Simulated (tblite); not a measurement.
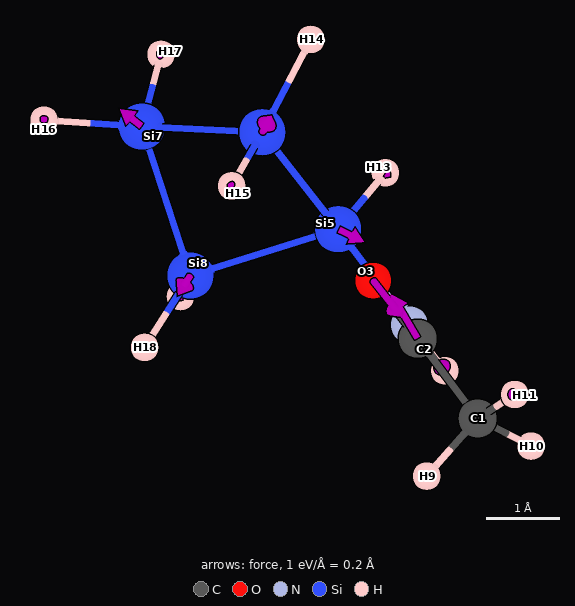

Starting geometry of C$_{2}$H$_{11}$NOSi$_{4}$ with the computed forces as purple arrows. A ball-and-stick model, seen from a free direction.

Theory: tblite 0.8.0, GFN2-xTB geometry optimisation, gas phase. 

Q: What follows when this structure is relaxed?

A: It isn't relaxed: the largest force vector, on the O atom, is 4.55 eV/Å. The final displacements have little in common with the starting forces (cosine between the two patterns 0.10). After 225 geometry steps the energy has fallen by 1.719 eV. An H atom moves most after the best rigid fit: 2.04 Å. By element the largest moves are H 2.04 Å, O 1.46 Å, Si 1.02 Å, C 0.75 Å, N 0.31 Å. Some distances before and after: O–Si 3.043 → 2.743 Å, Si–Si 2.229 → 2.363 Å, C–N 1.427 → 1.332 Å, C–O 1.288 → 1.228 Å. Bond angles that change, for instance: N–Si–H 115.8° → 95.1°, Si–Si–H 109.4° → 127.6°, Si–Si–H 111.3° → 127.8°. Among other motions, torsion angles change about N–Si by about 50°, C–C by about 35°, Si–Si by about 35°. Cost: 2.1 s on 1 thread of Arm Neoverse V2, with other jobs on the host.
